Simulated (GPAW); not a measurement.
# Eigenchannels: one Al atom in a Ru chain

The transmission of one Al atom in a Ru chain is taken apart here into eigenchannels, independent ways through the junction (PBE in GPAW, DZP basis). They are numbered by size at each energy, so that one number can stand for different waves at different energies. The atoms stand where they were built, without relaxation. Both spins are treated alike.

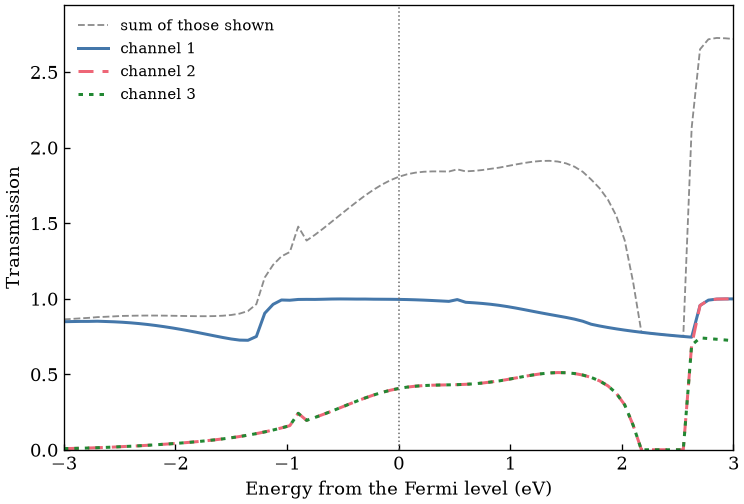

At the Fermi level channel 1, channel 2 and channel 3 pass 1.00, 0.41 and 0.41 of an electron wave for each spin. The leads are straight, evenly spaced chains, which a free chain of such atoms needn't be.

Values given without a source come from calculations.

The run (GPAW, transmission, PBE, LCAO, AlRu14, 15 atoms, k-mesh 1×1×3, basis dzp, transverse mesh 1×1) took 7 min on 1 thread of Arm Neoverse N1, shared host.
